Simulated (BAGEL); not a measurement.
# PBE0/cc-pVDZ (density fitting with cc-pvqz-jkfit) run of CH5FGeO (SMILES [CH3][GeH]([OH])[F])

Aim: the energy change on altering one bond length of CH5FGeO at PBE0/cc-pVDZ (density fitting with cc-pvqz-jkfit), from 2 runs. 

The calculation is run with BAGEL 1.2.2.

2 further runs of the same task are left out: 1 that didn't finish, 1 set aside as unsound or not needed.

**1. The structure to begin with**

The species is CH5FGeO (9 atoms), meant as a singlet with charge 0. As SMILES, `[CH3][GeH]([OH])[F]`. The coordinates come from a PBE0-D4/def2-TZVP relaxation. This is one conformer, not always the lowest.

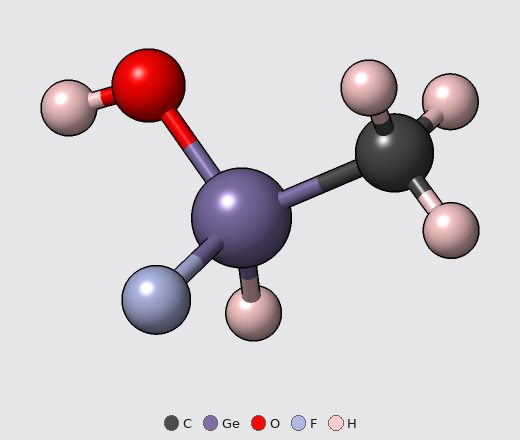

Viewed from a chosen angle; carbon dark grey, germanium purple, oxygen red, fluorine light blue, hydrogen pink.

**2. A single-point energy at PBE0/cc-pVDZ (density fitting with cc-pvqz-jkfit)**

Input file calc.json:

```json
{ "bagel": [

{
  "title": "molecule",
  "basis": "cc-pvdz.json",
  "df_basis": "cc-pvqz-jkfit",
  "angstrom": true,
  "geometry": [
    { "atom": "C", "xyz": [      -0.669000,       0.976900,      -0.584200 ] },
    { "atom": "Ge", "xyz": [       0.088300,      -0.643700,       0.121500 ] },
    { "atom": "O", "xyz": [       1.270000,      -0.170700,       1.345500 ] },
    { "atom": "F", "xyz": [       0.974400,      -1.438600,      -1.153800 ] },
    { "atom": "H", "xyz": [       0.138900,       1.624900,      -0.924600 ] },
    { "atom": "H", "xyz": [      -1.237900,       1.493500,       0.189700 ] },
    { "atom": "H", "xyz": [      -1.327100,       0.751300,      -1.423500 ] },
    { "atom": "H", "xyz": [      -0.865500,      -1.725100,       0.656800 ] },
    { "atom": "H", "xyz": [       1.716500,      -0.914700,       1.755500 ] }
  ]
},

{ "title": "ks", "xc_func": "pbe0" },

{ "title": "print", "file": "orbitals.molden", "orbitals": true }

]}
```

The basis set cc-pVDZ is read from a file made from the Basis Set Exchange's data (not shown).

Command:

```sh
$ BAGEL_NUM_THREADS=1 BAGEL calc.json > calc.out
```

What it wrote:

```text
* using 1 threads per process

  ===============================================================
  ===============================================================

  *** Geometry ***

  { "atom" : "C", "xyz" : [     -1.264227,      1.846073,     -1.103978 ] },
  { "atom" : "Ge", "xyz" : [      0.166863,     -1.216417,      0.229602 ] },
  { "atom" : "O", "xyz" : [      2.399952,     -0.322576,      2.542627 ] },
  { "atom" : "F", "xyz" : [      1.841349,     -2.718560,     -2.180366 ] },
  { "atom" : "H", "xyz" : [      0.262483,      3.070616,     -1.747241 ] },
  { "atom" : "H", "xyz" : [     -2.339292,      2.822306,      0.358481 ] },
  { "atom" : "H", "xyz" : [     -2.507856,      1.419751,     -2.690025 ] },
  { "atom" : "H", "xyz" : [     -1.635558,     -3.259967,      1.241172 ] },
  { "atom" : "H", "xyz" : [      3.243715,     -1.728532,      3.317414 ] },

  Number of auxiliary basis functions:      791

  Since a DF basis is specified, we compute 2- and 3-index integrals:
    o Being stored without compression. Storage requirement is 0.056 GB

  Number of basis functions:       94
  Number of electrons      :       60

    * METHOD: MOLECULE                             0.61

  *** Kohn-Sham DFT ***

    * Removing 16003 points whose weight is below 1.00e-10
    * Grid points: 118151

  === Nuclear Repulsion ===
   316.9900084177

       - DIIS with orbital gradients will be used.

  === KS iteration (pbe0 / cc-pvdz.json) ===
      0      -2257.94196293          0.11814012           0.54
      1      -2107.70955909          0.23774981           0.46
      2      -2219.78531141          0.12334707           0.47
      3      -2235.24704753          0.19218149           0.49
      4      -2288.20168496          0.07589647           0.47
      5      -2289.61741321          0.04927920           0.48
      6      -2283.18476140          0.09108749           0.47
      7      -2291.60672125          0.03768826           0.47
      8      -2292.24398799          0.02717213           0.48
      9      -2292.71914033          0.00430438           0.47
     10      -2292.73475875          0.00164411           0.48
     11      -2292.73631307          0.00087483           0.46
     12      -2292.73690781          0.00021965           0.46
     13      -2292.73694748          0.00004615           0.46
     14      -2292.73694910          0.00001048           0.47
     15      -2292.73694920          0.00000196           0.46
     16      -2292.73694920          0.00000061           0.47
     17      -2292.73694920          0.00000017           0.46
     18      -2292.73694920          0.00000006           0.47
     19      -2292.73694920          0.00000003           0.47
     20      -2292.73694920          0.00000001           0.46
    * SCF iteration converged.

    * Permanent dipole moment:
           (    0.591844,    -0.115482,    -0.408355) a.u.

    * METHOD: KS                                  10.56

    * METHOD: PRINT                                0.01

  ===============================================================
```

Wall time 12 s (1 thread of Intel Xeon 6975P-C (Granite Rapids), shared host); peak memory 0.57 GiB.

**3. The distorted shape, same level**

Input file calc.json:

```json
{ "bagel" : [

{
  "title" : "molecule",
  "basis" : "cc-pvdz.json",
  "df_basis" : "cc-pvqz-jkfit",
  "angstrom" : true,
  "geometry" : [
    { "atom" : "C", "xyz" : [   -1.377892,    1.612831,    0.436057 ] },
    { "atom" : "Ge", "xyz" : [   -0.620592,   -0.007769,    1.141757 ] },
    { "atom" : "O", "xyz" : [    0.561108,    0.465231,    2.365757 ] },
    { "atom" : "F", "xyz" : [    0.974400,   -1.438600,   -1.153800 ] },
    { "atom" : "H", "xyz" : [   -0.569992,    2.260831,    0.095657 ] },
    { "atom" : "H", "xyz" : [   -1.946792,    2.129431,    1.209957 ] },
    { "atom" : "H", "xyz" : [   -2.035992,    1.387231,   -0.403243 ] },
    { "atom" : "H", "xyz" : [   -1.574392,   -1.089169,    1.677057 ] },
    { "atom" : "H", "xyz" : [    1.007608,   -0.278769,    2.775757 ] }
  ]
},
{
  "title" : "ks",
  "xc_func" : "pbe0"
},
{
  "title" : "print",
  "file" : "orbitals.molden",
  "orbitals" : true
}

]}
```

The basis set cc-pVDZ is read from a file made from the Basis Set Exchange's data (not shown).

Command:

```sh
$ BAGEL_NUM_THREADS=1 BAGEL calc.json > calc.out
```

What it wrote:

```text
* using 1 threads per process

  ===============================================================
  ===============================================================

  *** Geometry ***

  { "atom" : "C", "xyz" : [     -2.603839,      3.047809,      0.824028 ] },
  { "atom" : "Ge", "xyz" : [     -1.172749,     -0.014681,      2.157608 ] },
  { "atom" : "O", "xyz" : [      1.060340,      0.879159,      4.470633 ] },
  { "atom" : "F", "xyz" : [      1.841349,     -2.718560,     -2.180366 ] },
  { "atom" : "H", "xyz" : [     -1.077129,      4.272351,      0.180766 ] },
  { "atom" : "H", "xyz" : [     -3.678904,      4.024041,      2.286487 ] },
  { "atom" : "H", "xyz" : [     -3.847467,      2.621487,     -0.762019 ] },
  { "atom" : "H", "xyz" : [     -2.975170,     -2.058231,      3.169178 ] },
  { "atom" : "H", "xyz" : [      1.904103,     -0.526797,      5.245421 ] },

  Number of auxiliary basis functions:      791

  Since a DF basis is specified, we compute 2- and 3-index integrals:
    o Being stored without compression. Storage requirement is 0.056 GB

  Number of basis functions:       94
  Number of electrons      :       60

    * METHOD: MOLECULE                             0.53

  *** Kohn-Sham DFT ***

    * Removing 14724 points whose weight is below 1.00e-10
    * Grid points: 119430

  === Nuclear Repulsion ===
   269.3616385219

       - DIIS with orbital gradients will be used.

  === KS iteration (pbe0 / cc-pvdz.json) ===
      0      -2233.78334675          0.09529971           0.54
      1      -1901.08995049          0.17707534           0.47
      2      -2226.15143520          0.12964239           0.47
      3      -2248.06436967          0.11540600           0.50
      4      -2273.44562571          0.10917091           0.47
      5      -2290.93694070          0.03847481           0.47
      6      -2291.60882347          0.03558127           0.46
      7      -2292.29986276          0.01744819           0.46
      8      -2291.97814195          0.02051165           0.47
      9      -2292.39258263          0.00984964           0.47
     10      -2292.56598222          0.00210868           0.47
     11      -2292.56819114          0.00158305           0.49
     12      -2292.56872843          0.00136285           0.47
     13      -2292.56931676          0.00116772           0.47
     14      -2292.57091192          0.00032101           0.47
     15      -2292.57098903          0.00007903           0.48
     16      -2292.57099488          0.00002881           0.46
     17      -2292.57099542          0.00000758           0.47
     18      -2292.57099548          0.00000320           0.47
     19      -2292.57099548          0.00000310           0.47
     20      -2292.57099549          0.00000211           0.46
     21      -2292.57099550          0.00000059           0.47
     22      -2292.57099550          0.00000019           0.47
     23      -2292.57099550          0.00000016           0.47
     24      -2292.57099550          0.00000007           0.48
     25      -2292.57099550          0.00000008           0.47
     26      -2292.57099550          0.00000003           0.47
     27      -2292.57099550          0.00000002           0.47
     28      -2292.57099550          0.00000000           0.47
    * SCF iteration converged.

    * Permanent dipole moment:
           (    1.602150,    -1.163344,    -1.916277) a.u.

    * METHOD: KS                                  14.30

    * METHOD: PRINT                                0.01

  ===============================================================
```

Run time: 15 s. Hardware: 1 thread of Intel Xeon 6975P-C (Granite Rapids), shared host; peak memory 0.58 GiB.

**4. Summary of results**

Level: PBE0/cc-pVDZ (density fitting with cc-pvqz-jkfit).

```
                                                          quantity           value
                                         first shape: total energy  -2292.73695 Eh
                                        first shape: dipole moment          1.85 D
                                          first shape: HOMO energy        -8.68 eV
                                          first shape: LUMO energy         1.16 eV
                                        first shape: HOMO–LUMO gap         9.84 eV
                                     distorted shape: total energy  -2292.57100 Eh
                                    distorted shape: dipole moment          7.00 D
                                      distorted shape: HOMO energy        -6.54 eV
                                      distorted shape: LUMO energy        -3.44 eV
                                    distorted shape: HOMO–LUMO gap         3.10 eV
energy change with the Ge2–F4 bond stretched from 1.745 to 3.140 Å        4.516 eV
```

What this shows: One bond (distorted shape) is far stretched, which a spin-restricted single reference describes badly; a broken-symmetry solution may lie lower. With the Ge2–F4 bond stretched from 1.745 to 3.140 Å the energy rises by 4.52 eV (436 kJ/mol). The first shape isn't relaxed at this level, so the change isn't measured from a minimum. A restricted reference can't describe the breaking bond well at this length.
